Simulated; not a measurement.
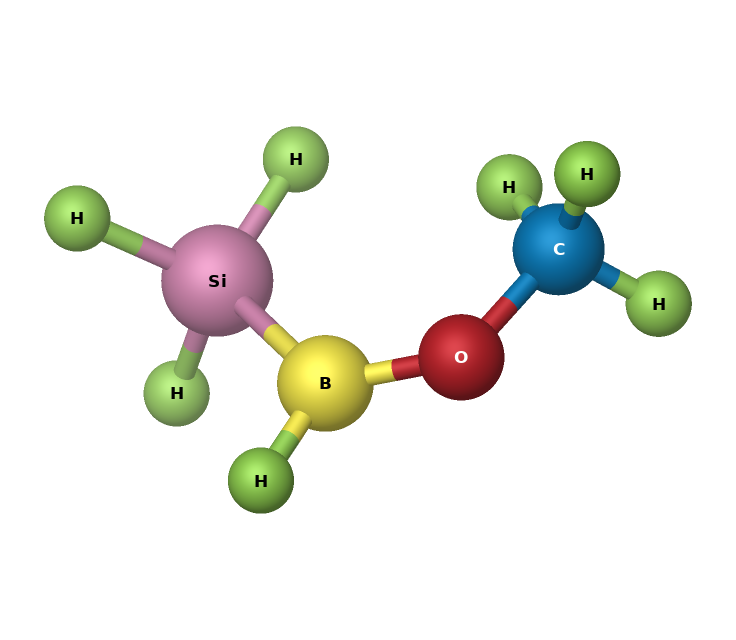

A ball-and-stick model of a molecule.

The geometry was computed by an optimisation with PBE0-D4/def2-TZVP.

Question: What is the molecular formula?

Answer: CH₇BOSi, 11 atoms: 1 carbon, 7 hydrogen, 1 boron, 1 oxygen and 1 silicon.

Question: How many bonds of each kind are drawn?

Answer: 3 C–H, 3 Si–H, 1 B–Si, 1 C–O, 1 B–O, 1 B–H. Sticks follow a distance rule.

Question: Which point group does it belong to?

Answer: Cs.

More results for the same structure follow; atom numbers are the same in all pictures, views and colours differ.

Shape

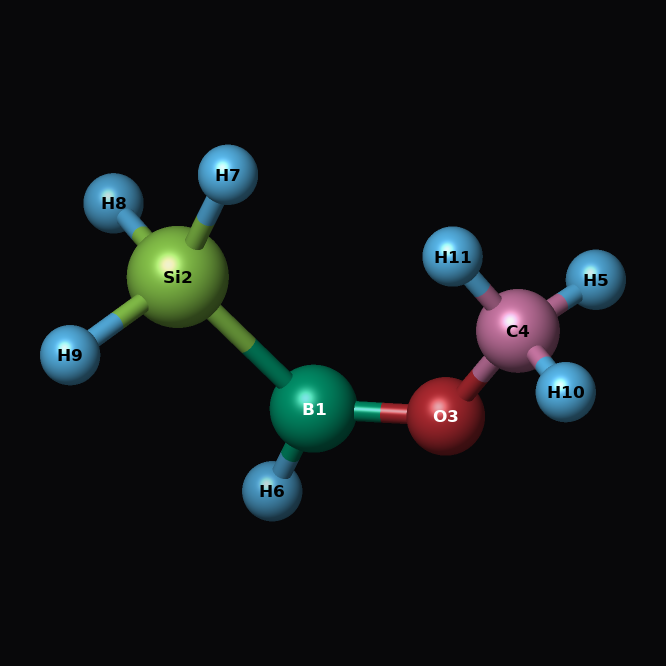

The atoms are numbered.

Give the bond lengths.

```json
{"bond": "B1–Si2", "length (Å)": "2.037"}
{"bond": "B1–O3", "length (Å)": "1.340"}
{"bond": "B1–H6", "length (Å)": "1.203"}
{"bond": "Si2–H7", "length (Å)": "1.491"}
{"bond": "Si2–H8", "length (Å)": "1.491"}
{"bond": "Si2–H9", "length (Å)": "1.491"}
{"bond": "O3–C4", "length (Å)": "1.413"}
{"bond": "C4–H5", "length (Å)": "1.091"}
{"bond": "C4–H10", "length (Å)": "1.091"}
{"bond": "C4–H11", "length (Å)": "1.093"}
```

Vibrations

Harmonic vibrations computed with RKS PBE0-D4/def2-TZVP at a stationary point of the same level.

Question: List the wavenumbers.

Answer: 27 modes: 48, 105, 199, 260, 398, 484, 486, 690, 809, 890, 938, 945, 957, 1149, 1187, 1189, 1396, 1488, 1493, 1505, 2200, 2204, 2205, 2567, 3047, 3132, 3135 cm⁻¹.

Dipole moment

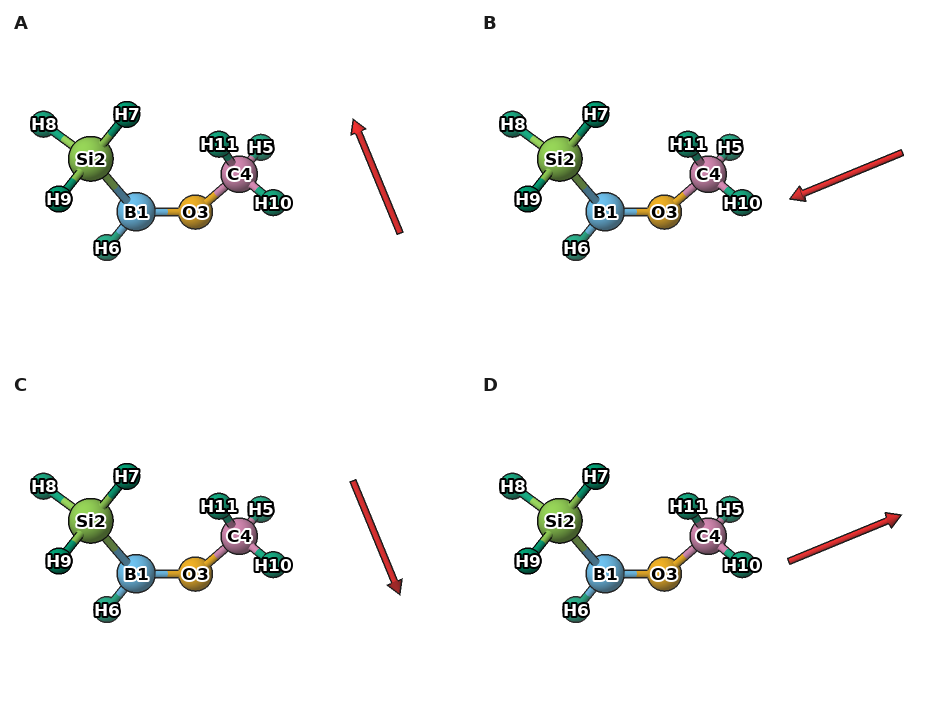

The same molecule four times, each with an arrow. Level of theory: RKS PBE0-D4/def2-TZVP.

Question: Which arrow points along the dipole moment, from the negative to the positive end?

Answer: D. The dipole moment is 1.76 D; it points from the side of H6, H8, H9 to the side of H5, H10 (the outermost atoms at the two ends).

Charges

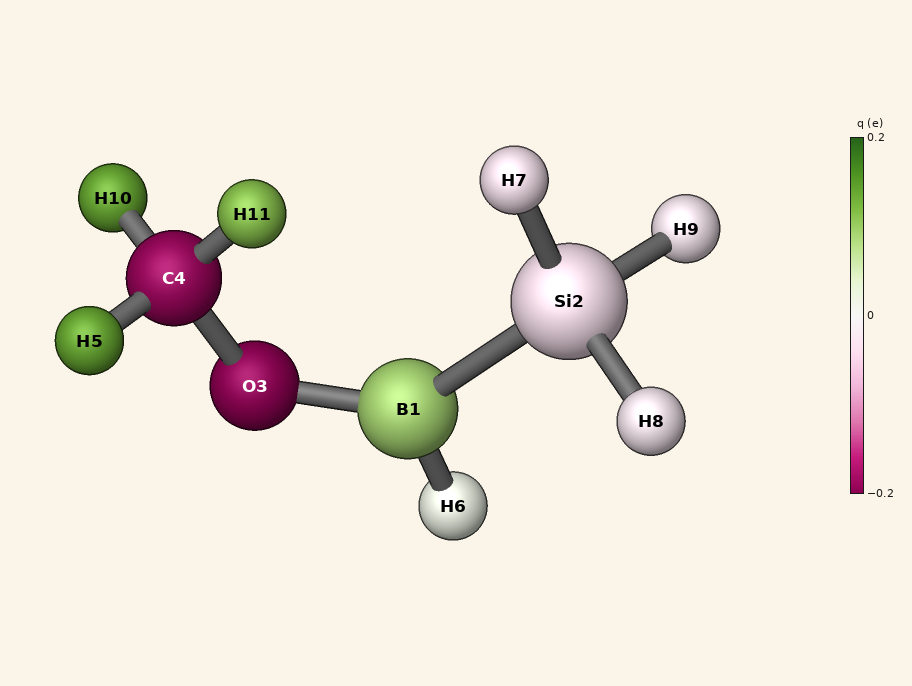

Atoms are coloured by their Mulliken charges. Method: RKS PBE0-D4/def2-TZVP.

Question: Which atom carries the highest charge (most positive or least negative)?

Answer: H5, H10 (0.14 e).

Question: And the lowest?

Answer: O3 (−0.20 e).

List the Mulliken charges.

| atom | value (e) |
| --- | --- |
| B1 | 0.09 |
| Si2 | −0.03 |
| O3 | −0.20 |
| C4 | −0.19 |
| H5 | 0.14 |
| H6 | 0.01 |
| H7 | −0.03 |
| H8 | −0.02 |
| H9 | −0.02 |
| H10 | 0.14 |
| H11 | 0.11 |

Mulliken values depend strongly on the basis set and can even reverse the polarity of a bond.

Wall-clock times with 11 atoms in the input: PBE0-D4/def2-TZVP vibrational analysis, 52 s; PBE0-D4/def2-TZVP, 58 s. They ran on 4 threads (processor not recorded). Each time covers all that its run computed. The program was a development build.
